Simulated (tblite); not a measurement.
# Run report: C4H6OSi, molecular dynamics

C4H6OSi, computed with GFN2-xTB Langevin dynamics, gas phase (tblite 0.8.0).

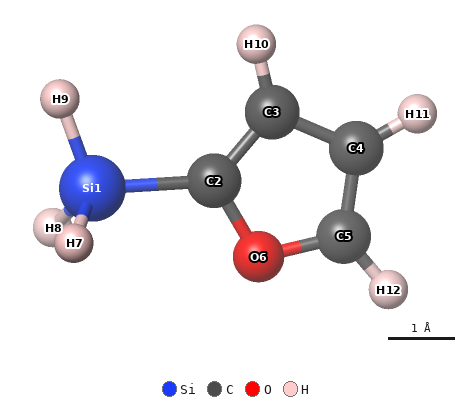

Figure 1. The input geometry (ball-and-stick view, seen at a tilt; atoms are numbered from 1 in the order of the input).

### Input file
```
{"job": {"kind": "md", "xc": "GFN2-xTB", "basis": "xTB", "temperature": 300, "steps": 2000, "every": 50}, "charge": 0, "multiplicity": 1}
Si     2.139922     0.073928    -0.206261
C      0.276308     0.007946    -0.045840
C     -0.579849     0.041518     1.022883
C     -1.889895    -0.044814     0.502382
C     -1.742883    -0.124889    -0.848802
O     -0.447911    -0.094119    -1.187926
H      2.514385     1.238324    -1.011526
H      2.612918    -1.148415    -0.860014
H      2.687435     0.182547     1.145729
H     -0.299816     0.118749     2.053996
H     -2.809501    -0.047056     1.051652
H     -2.459917    -0.204405    -1.642302
```

The first line tells a small driver script what to run in tblite; the rest is the geometry in Å.

Hardware: 1 CPU thread, shared host.

Command:
```bash
OMP_NUM_THREADS=1 python <driver script> task.json out
```

### What the program printed
```
t/fs     T/K      E/eV
    0.0   261.5   -473.45327
   25.0   209.6   -473.20703
   50.0   243.9   -472.91407
   75.0   280.4   -473.01626
  100.0   254.9   -473.14912
  125.0   265.0   -473.20854
  150.0   246.3   -473.20800
  175.0   208.8   -473.07743
  200.0   235.3   -473.19202
  225.0   254.1   -473.18462
  250.0   217.8   -473.10862
  275.0   289.9   -473.07793
  300.0   383.1   -473.18167
  325.0   376.5   -473.08033
  350.0   344.7   -473.10055
  375.0   174.5   -472.95975
  400.0   347.4   -473.04305
  425.0   357.5   -473.05889
  450.0   313.1   -472.91995
  475.0   357.3   -472.90479
  500.0   375.2   -472.92551
  525.0   341.6   -472.97524
  550.0   278.1   -472.96827
  575.0   261.2   -473.03781
  600.0   341.2   -473.07628
  625.0   303.1   -472.99512
  650.0   401.8   -473.07547
  675.0   249.5   -473.10646
  700.0   179.3   -473.13197
  725.0   252.2   -473.16836
  750.0   188.0   -473.18195
  775.0   129.7   -473.15075
  800.0   215.8   -473.19046
  825.0   238.2   -473.13829
  850.0   174.8   -473.20792
  875.0   195.8   -473.10579
  900.0   194.7   -473.10072
  925.0   268.6   -473.20887
  950.0   282.1   -473.21715
  975.0   240.6   -473.03226
 1000.0   318.6   -473.17124
```

### Trajectory as extended XYZ (Å, eV, eV/Å), 8 of the 41 frames kept, from step=0 to step=40
```
12
Properties=species:S:1:pos:R:3:forces:R:3 step=0 time_fs=0.0 energy=-473.45327 temperature=261.5
Si    2.1399    0.0739   -0.2063   -0.0074  -0.0034  -0.0028
C     0.2763    0.0079   -0.0458    0.0020   0.0011   0.0065
C    -0.5798    0.0415    1.0229    0.0033  -0.0007  -0.0018
C    -1.8899   -0.0448    0.5024    0.0035   0.0012   0.0027
C    -1.7429   -0.1249   -0.8488   -0.0061  -0.0007   0.0012
O    -0.4479   -0.0941   -1.1879   -0.0019   0.0002   0.0068
H     2.5144    1.2383   -1.0115    0.0027   0.0009   0.0006
H     2.6129   -1.1484   -0.8600    0.0004   0.0032   0.0032
H     2.6874    0.1825    1.1457   -0.0024  -0.0006  -0.0026
H    -0.2998    0.1187    2.0540    0.0008  -0.0006  -0.0031
H    -2.8095   -0.0471    1.0517    0.0059   0.0002  -0.0014
H    -2.4599   -0.2044   -1.6423   -0.0008  -0.0009  -0.0094
12
Properties=species:S:1:pos:R:3:forces:R:3 step=6 time_fs=150.0 energy=-473.20800 temperature=246.3
Si    1.8221   -0.0754   -0.2172    0.0722   0.4564  -1.0759
C    -0.0371    0.2237   -0.0347    0.2524  -0.1817   0.8764
C    -0.8588    0.4285    1.0557    0.2002  -0.0693  -0.7311
C    -2.1779    0.5273    0.5385    0.0241   0.7164   1.9730
C    -2.0805    0.4370   -0.7874    0.6428  -0.3593  -1.1224
O    -0.7879    0.1950   -1.1405   -0.8118   0.3151  -0.7211
H     2.2874    0.6531   -1.4881   -0.3190  -0.0761   0.9995
H     2.2416   -1.4071   -0.6090   -0.2147  -0.5352   0.0545
H     2.5029    0.1549    1.0525   -0.0853   0.2964   0.0101
H    -0.5517    0.5718    2.0629    0.0606  -0.1458   0.3056
H    -3.0366    0.7643    1.1501    0.0718  -0.1827  -0.3056
H    -2.8313    0.5665   -1.5375    0.1067  -0.2340  -0.2631
12
Properties=species:S:1:pos:R:3:forces:R:3 step=11 time_fs=275.0 energy=-473.07793 temperature=289.9
Si    1.7043    0.0450   -0.2361    0.4930   0.0230   0.0433
C    -0.0986    0.1352    0.1038   -1.0144  -0.1283   0.7293
C    -0.8583   -0.0372    1.2300   -2.8564   1.2818  -1.8856
C    -2.2364    0.3366    0.8487    1.4905  -0.2831  -0.6589
C    -2.1638    0.6212   -0.4822    1.0621   0.0849   0.5077
O    -0.8746    0.5649   -0.9185   -0.8925  -0.4317   0.0221
H     1.9164    1.1210   -1.1576    0.2380   0.6207  -0.3927
H     2.1982   -1.1244   -0.9395   -0.0176  -0.3817   0.1100
H     2.2869    0.3095    1.0663    0.3200  -0.1147   0.1607
H    -0.7440   -0.3218    2.2102    1.0730  -0.5800   1.4733
H    -3.1438    0.4448    1.4147    0.3226  -0.3498   0.2087
H    -2.9151    0.8636   -1.1896   -0.2181   0.2588  -0.3179
12
Properties=species:S:1:pos:R:3:forces:R:3 step=17 time_fs=425.0 energy=-473.05889 temperature=357.5
Si    1.6511    0.2400   -0.0619   -1.1249  -1.5376   2.5363
C    -0.2304    0.0715    0.1470   -0.7700  -0.7200  -0.0091
C    -0.9323   -0.8392    0.9216   -0.8832   1.4576  -0.8718
C    -2.3123   -0.4651    0.8519    0.5028   0.5087  -0.2352
C    -2.3543    0.6473    0.0381    0.6256  -1.7409   0.7136
O    -1.1539    0.9137   -0.4280    1.8498   0.5233   0.0109
H     1.7829    1.2645   -0.9387    0.5219   2.1292  -2.0327
H     2.3784   -0.9877   -0.2635    0.0143  -0.4354  -0.4422
H     2.1273    0.5919    1.2947   -0.0342   0.1791  -0.1095
H    -0.4962   -1.6475    1.4201    0.2562  -0.7069   0.6053
H    -3.1657   -0.8805    1.3466    0.1175  -0.1981   0.0698
H    -3.1077    1.2578   -0.3424   -1.0758   0.5411  -0.2354
12
Properties=species:S:1:pos:R:3:forces:R:3 step=23 time_fs=575.0 energy=-473.03781 temperature=261.2
Si    1.6553   -0.0160    0.2825   -1.2079  -0.1740  -0.4824
C    -0.2362   -0.1584    0.6392    2.2697   0.1806  -0.8070
C    -1.0412   -1.2327    0.4519   -0.0612  -2.4537   0.5854
C    -2.3403   -0.7382    0.4104   -1.5424   1.0468  -0.9572
C    -2.2397    0.6357    0.2921    0.9314  -0.9316   1.1171
O    -0.9405    0.9735    0.5138   -0.7777   0.3153  -0.3658
H     1.7587    1.0494   -0.7192    0.0514   0.0052   0.0682
H     2.0203   -1.2990   -0.3085   -0.0055  -0.1245  -0.0856
H     2.5768    0.2023    1.3510    0.2441   0.2292   0.7034
H    -0.8162   -2.3428    0.4037   -0.0069   1.7895   0.3171
H    -3.2732   -1.2861    0.3720    0.3306   0.0656  -0.1668
H    -2.9302    1.4382    0.1784   -0.2258   0.0517   0.0736
12
Properties=species:S:1:pos:R:3:forces:R:3 step=29 time_fs=725.0 energy=-473.16836 temperature=252.2
Si    1.5009    0.1111    0.0556   -0.1056  -0.4609  -0.1309
C    -0.3575   -0.1490    0.0105    0.7521   0.0847   0.5627
C    -1.1648   -1.2309    0.0468   -0.0985  -1.8814  -0.2224
C    -2.4714   -0.7628    0.2535   -1.3043   0.1709   0.1591
C    -2.3835    0.5817    0.4530    1.6036  -0.0728  -0.6643
O    -1.0795    0.9534    0.2869   -0.6052   0.2003   0.0876
H     1.4789    1.4643   -0.4895    0.5091   0.0703  -0.1168
H     2.2346   -0.9986   -0.6835   -0.4511   0.7765   0.4139
H     1.8622    0.1199    1.4895    0.1389  -0.0234  -0.2532
H    -0.8621   -2.2959   -0.0177   -0.2927   1.1171  -0.2020
H    -3.4158   -1.2926    0.1937    0.4524  -0.0672   0.2735
H    -3.0214    1.4055    0.6369   -0.5985   0.0858   0.0927
12
Properties=species:S:1:pos:R:3:forces:R:3 step=34 time_fs=850.0 energy=-473.20792 temperature=174.8
Si    1.4617    0.5131   -0.1876   -1.2710   0.3233   0.2821
C    -0.3214   -0.0905   -0.0663   -0.2670  -0.3388   0.8335
C    -0.9713   -1.3027    0.0210    1.3779  -0.9766  -0.6001
C    -2.2810   -1.0859    0.4319    0.1146   1.5558   0.2528
C    -2.3666    0.2602    0.6697    0.6638   0.4247  -0.4705
O    -1.1819    0.8479    0.3994   -0.4399   0.2228  -0.3323
H     1.2677    1.8924    0.2226    0.2160   0.2506   0.1069
H     2.0070    0.4741   -1.4980    0.3284  -0.1508  -0.8676
H     2.2023   -0.2734    0.7394    0.5890  -0.4245   0.5147
H    -0.4938   -2.2675   -0.1795   -0.4107   0.5640  -0.0623
H    -3.0840   -1.7263    0.5655   -0.8516  -1.1479   0.1331
H    -3.1575    0.9541    0.8918   -0.0496  -0.3025   0.2098
12
Properties=species:S:1:pos:R:3:forces:R:3 step=40 time_fs=1000.0 energy=-473.17124 temperature=318.6
Si    1.5290    0.3829    0.1867   -0.5706   0.1044  -0.0455
C    -0.2955   -0.2034    0.4030    1.5934  -0.5812  -0.3644
C    -0.7939   -1.4977    0.3448    1.0279  -0.0020  -0.2827
C    -2.1758   -1.3985    0.4158   -0.4456   0.4233   0.6256
C    -2.4145   -0.0815    0.5833   -1.6156   1.9671   0.4068
O    -1.3113    0.6748    0.5250    0.0845  -0.8368   0.2595
H     2.2492    0.9218    1.3469   -0.3740   0.1523   0.1731
H     1.5396    1.4182   -0.8709   -0.0415  -0.2352   0.1803
H     2.3982   -0.7445   -0.1299   -0.1909  -0.2399  -0.2558
H    -0.2801   -2.4439    0.2577    0.2345   0.4575  -0.0370
H    -2.9289   -2.1326    0.4766   -0.2921  -0.6515  -0.1194
H    -3.3274    0.4795    0.8576    0.5900  -0.5579  -0.5406
```

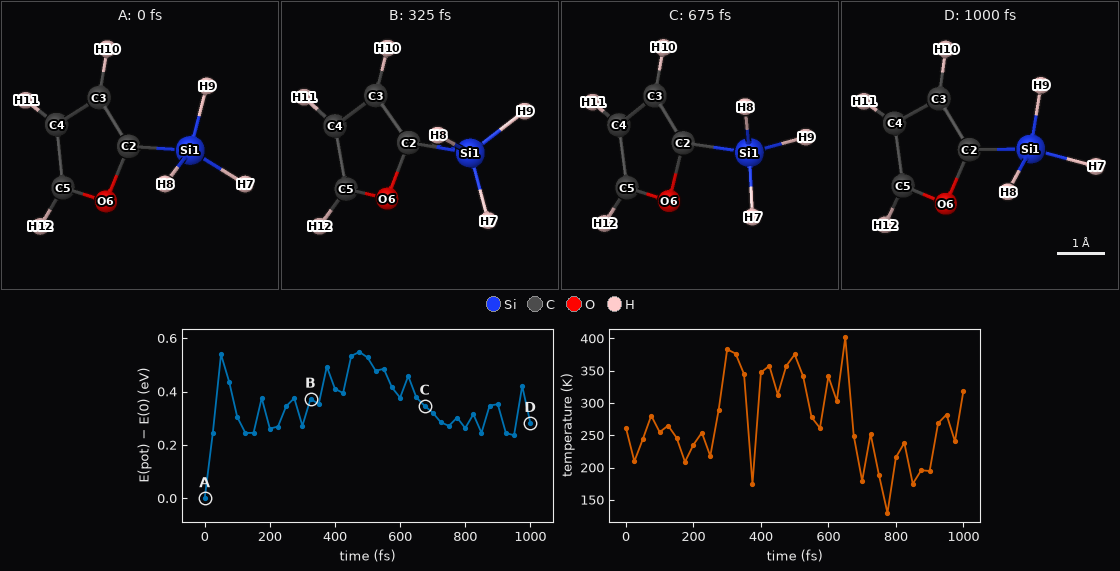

Figure 2. Frames of the molecular dynamics (ball-and-stick, seen at an oblique angle) above the curves, on which the letters mark them. The trajectory kept here has 41 frames over 1000 fs. The temperature starts at 262 K, ranges from 130 to 402 K and averages 259 K over the second half. The potential energy ends 0.282 eV above its first value. After an unweighted best fit of the last frame on the first, the root-mean-square displacement is 0.14 Å, and H7 has moved furthest (0.37 Å).

### Key numbers

| quantity | value |
| --- | --- |
| outcome | finished |
| mean temperature over the second half | 259 K |
| trajectory | 41 frames kept, 1000 fs |
| wall time | 19 s |
| peak memory | 0.18 GiB |

Hardware: one thread of AMD EPYC. The machine was shared with other jobs.
